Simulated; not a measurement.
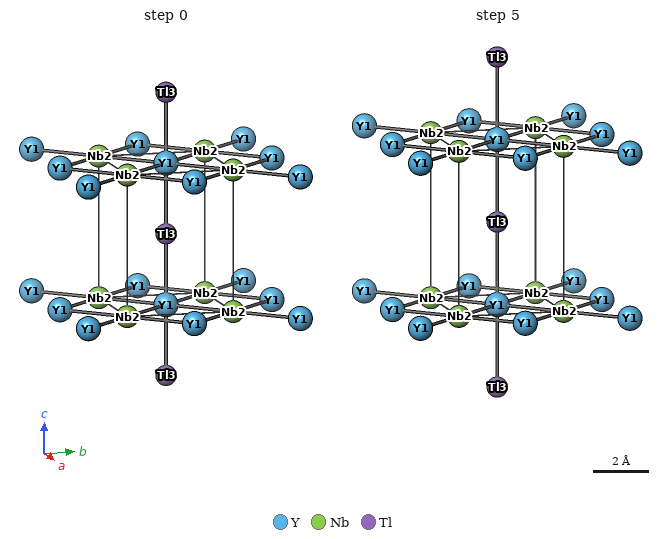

The structure of crystalline YNbTl (a generated structure, set up in P4/mmm) (coarse preliminary run) before (left) and after (right) a relaxation, at one scale.

Style: ball-and-stick. Shown: the cell of the calculation, slightly off an axis.

Theory: DFT PBE, scalar-relativistic, plane waves, PAW.

Input file:
```yaml
crystal:
  lattice:
    - [4.04450355, 0.0, 0.0]
    - [0.0, 4.04450355, 0.0]
    - [0.0, 0.0, 5.30725043]
  atoms:
    - { symbol: "Y", position: [0.5, 0.5, 0.0] }
    - { symbol: Nb, position: [0.0, 0.0, 0.0] }
    - { symbol: Tl, position: [0.5, 0.5, 0.5] }
basis:
  ecutwfc: 420
kpoints:
  mp_grid: { grid: [4, 4, 4] }
hamiltonian:
  xc: pbe
scf:
  occupations: { method: gaussian, width: 0.1 }
  lower_state_search: "off"
output:
  forces: true
  stress: true
  eigenvalues: true
relax:
  adjacent_minimum: "off"
  f_tol: 0.04
  max_steps: 70
  cell: { stress_tol: 0.4 }
```

Launched with:
```bash
dft run input.yaml --threads 1 --pin off --max-ram 2560MiB --backend cpu --events-out ev --progress --plain --runs-dir out
```

Describe what moved and what it gained.

After 4 accepted moves (5 points after the start) the energy has fallen by 303 meV per atom. All forces vanish by symmetry, so only the cell relaxes. Pressure: 7.19 GPa at the start and 0.05 GPa at the end. The SCF was repeated once at an unchanged geometry on a basis and grid sized afresh for the cell, which shifted the energy by 1.5 meV per atom at most. No atom moves by more than 0.005 Å relative to the cell. The volume changes by +13.8 %, with a = b 4.045 → 3.997 Å (−1.2 %), c 5.307 → 6.187 Å (+16.6 %). Near-neighbour distances that change, for instance: Y1–Tl3 2.654 → 3.093 Å, Y1–Nb2 2.860 → 2.826 Å. The space group stays P4/mmm (No. 123).

Limits of the set-up: the k-point mesh may be coarse for a cell with partly filled bands.

The PBE cell relaxation behind this (3 atoms in its input) took 12 s of wall time on one thread of Arm Neoverse V2, with a peak memory of 0.38 GiB. The host was shared with other jobs. The program was a development build.
